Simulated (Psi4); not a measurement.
# CHBr2F (SMILES FC(Br)Br) at B2PLYP/6-31G(d) (density fitting for correlation, spherical functions)

Aim: the vertical ionisation energy of CHBr2F at B2PLYP/6-31G* (density fitting for correlation, spherical functions), from 2 runs. 

The calculation is run with Psi4 1.11.

2 further runs of the same task are left out: 2 set aside as unsound or not needed.

## 1. The molecule

CHBr2F has 5 atoms, charge 0, and is taken as a singlet. As SMILES, `FC(Br)Br`. Geometry: relaxed at PBE0-D4/def2-TZVP.

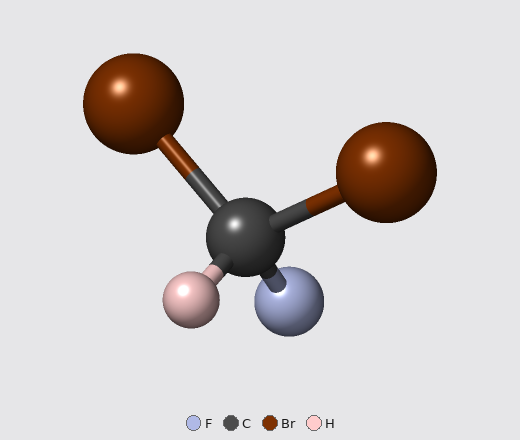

Viewed from a chosen angle; fluorine light blue, carbon dark grey, bromine brown, hydrogen pink.

## 2. A single-point energy at B2PLYP/6-31G(d) (density fitting for correlation, spherical functions)

job.dat reads:

```
memory 2200 MB

molecule mol {
  0 1
  F     -0.600920    -0.184840     1.263390
  C     -0.045380     0.120690     0.085480
  Br     1.772910    -0.516240     0.041810
  Br    -1.107080    -0.618300    -1.342960
  H     -0.019530     1.198700    -0.047720
  units angstrom
  symmetry c1
  no_reorient
  no_com
}

set puream true
set e_convergence 1e-09
set d_convergence 1e-08
set scf_type pk
set dft_radial_points 99
set dft_spherical_points 590
set num_frozen_docc 20

energy_value, wavefunction = energy('b2plyp/6-31G*', return_wfn=True)
print_variables()
```

Launch:

```console
$ psi4 -i job.dat -o job.out -n 1
```

job.out:

```text
[...]
  Running in c1 symmetry.
[...]
  Nuclear repulsion =  483.601908920114113
[...]
  Multiplicity = 1
[...]
  Nalpha       = 43
  Nbeta        = 43
[...]
    Number of basis functions: 94
[...]
   @RKS iter   1: -5284.55620645269664   -2.82850e+00   1.97408e-02 DIIS/ADIIS
[...]
   @RKS iter  11: -5285.05321524082410   -7.27596e-12   7.19197e-09 DIIS
[...]
    Orbital Energies [Eh]
    ---------------------
    Doubly Occupied:
       1A   -485.851676     2A   -485.851671     3A    -63.646867
       4A    -63.646858     5A    -57.273811     6A    -57.273807
       7A    -57.270802     8A    -57.270801     9A    -57.270755
      10A    -57.270754    11A    -25.407699    12A    -10.827650
      13A     -9.205803    14A     -9.205800    15A     -6.946011
      16A     -6.946008    17A     -6.933846    18A     -6.933844
      19A     -6.933693    20A     -6.933691    21A     -2.885081
      22A     -2.885064    23A     -2.881008    24A     -2.880990
      25A     -2.880885    26A     -2.880881    27A     -2.870061
      28A     -2.870059    29A     -2.870058    30A     -2.870057
      31A     -1.429520    32A     -0.970043    33A     -0.895775
      34A     -0.769607    35A     -0.649551    36A     -0.599657
[...]
  @RKS Final Energy: -5285.05321524082410
   => Energetics <=
    Nuclear Repulsion Energy =            483.6019089201141128
    One-Electron Energy =               -8318.7360970499194082
    Two-Electron Energy =                2644.6242344734432663
    DFT Exchange-Correlation Energy =     -94.5432615844625701
    Empirical Dispersion Energy =           0.0000000000000000
    VV10 Nonlocal Energy =                  0.0000000000000000
    Total Energy =                      -5285.0532152408241018
[...]
 Multipole Moments:
 ------------------------------------------------------------------------------------
     Multipole            Electronic (a.u.)      Nuclear  (a.u.)        Total (a.u.)
 ------------------------------------------------------------------------------------
 L = 1.  Multiply by 2.5417464519 to convert [e a0] to [Debye]
 Dipole X            :        -33.2256666           33.2666631            0.0409965
 Dipole Y            :         75.0453610          -74.5489776            0.4963835
 Dipole Z            :         63.5705625          -63.6924254           -0.1218629
 Magnitude           :                                                    0.5127649
[...]
```

It took 6.6 s on 1 thread of AMD EPYC 9R45 (Zen 5), shared host; peak memory 0.87 GiB.

## 3. The doublet cation at the same level

job.py reads:

```python
import psi4

psi4.set_memory(2200000000)
psi4.set_num_threads(1)
psi4.set_output_file('psi4.out', False)

m = psi4.geometry("""
1 2
F     -0.600920    -0.184840     1.263390
C     -0.045380     0.120690     0.085480
Br     1.772910    -0.516240     0.041810
Br    -1.107080    -0.618300    -1.342960
H     -0.019530     1.198700    -0.047720
symmetry c1
""")

options = {'basis': '6-31G*', 'reference': 'uks', 'puream': True, 'e_convergence': 1e-09, 'd_convergence': 1e-08, 'scf_type': 'pk', 'dft_radial_points': 99, 'dft_spherical_points': 590, 'num_frozen_docc': 20, 'maxiter': 100}
psi4.set_options(options)

energy_value, wavefunction = psi4.energy("B2PLYP", molecule=m, return_wfn=True)
print('E =', round(energy_value, 9))
```

Launch:

```console
$ python job.py
```

psi4.out:

```text
[...]
  Running in c1 symmetry.
[...]
  Nuclear repulsion =  483.601908920114113
[...]
  Multiplicity = 2
[...]
  Nalpha       = 43
  Nbeta        = 42
[...]
    Number of basis functions: 94
[...]
   @UKS iter   1: -5284.24949964136977   -2.52180e+00   1.90412e-02 DIIS/ADIIS
[...]
   @UKS iter  18: -5284.66477697205846   -3.63798e-12   3.93901e-09 DIIS
[...]
   @S^2 Observed:                7.631895095E-01
[...]
    Orbital Energies [Eh]
    ---------------------
    Alpha Occupied:
       1A   -486.129369     2A   -486.129364     3A    -63.922748
       4A    -63.922740     5A    -57.550824     6A    -57.550821
       7A    -57.548201     8A    -57.548200     9A    -57.545615
      10A    -57.545614    11A    -25.614774    12A    -11.053079
      13A     -9.482012    14A     -9.482008    15A     -7.222282
      16A     -7.222279    17A     -7.214956    18A     -7.214953
      19A     -7.205253    20A     -7.205251    21A     -3.160976
      22A     -3.160949    23A     -3.160333    24A     -3.160321
      25A     -3.152269    26A     -3.152252    27A     -3.146484
      28A     -3.146477    29A     -3.145154    30A     -3.145147
      31A     -1.634072    32A     -1.227458    33A     -1.165197
      34A     -0.997161    35A     -0.857218    36A     -0.819393
[...]
  @UKS Final Energy: -5284.66477697205846
   => Energetics <=
    Nuclear Repulsion Energy =            483.6019089201141128
    One-Electron Energy =               -8296.4398971312893991
    Two-Electron Energy =                2622.5498542690588692
    DFT Exchange-Correlation Energy =     -94.3766430299429828
    Empirical Dispersion Energy =           0.0000000000000000
    VV10 Nonlocal Energy =                  0.0000000000000000
    Total Energy =                      -5284.6647769720593715
[...]
 Multipole Moments:
 ------------------------------------------------------------------------------------
     Multipole            Electronic (a.u.)      Nuclear  (a.u.)        Total (a.u.)
 ------------------------------------------------------------------------------------
 L = 1.  Multiply by 2.5417464519 to convert [e a0] to [Debye]
 Dipole X            :          1.5871216           -1.4596816            0.1274399
 Dipole Y            :         -2.2954370            2.8311888            0.5357518
 Dipole Z            :         -3.1316200            2.8271275           -0.3044925
 Magnitude           :                                                    0.6292747
[...]
```

Standard output:

```text
E = -5284.924371517
```

Run time: 13 s. Hardware: 1 thread of AMD EPYC 9R45 (Zen 5), shared host; peak memory 0.88 GiB.

## 4. Results

At B2PLYP/6-31G* (density fitting for correlation, spherical functions), 20 core orbitals frozen:

| quantity | value |
| --- | --- |
| singlet CHBr2F: total energy | -5285.31263 Eh |
| singlet CHBr2F: HOMO energy (SCF part's orbitals) | -9.39 eV |
| singlet CHBr2F: LUMO energy (SCF part's orbitals) | 0.15 eV |
| singlet CHBr2F: HOMO–LUMO gap (SCF part's orbitals) | 9.54 eV |
| doublet cation: total energy | -5284.92437 Eh |
| doublet cation: HOMO energy (SCF part's orbitals) (highest over α and β) | -15.50 eV |
| doublet cation: LUMO energy (SCF part's orbitals) (lowest over α and β) | -11.75 eV |
| doublet cation: ⟨S²⟩ | 0.763 |
| vertical ionisation energy (to the doublet cation) | 10.565 eV |

What this shows: The vertical ionisation energy comes to 10.56 eV (244 kcal/mol). The negative HOMO energy of the first species, 9.39 eV, lies 1.17 eV below that difference.
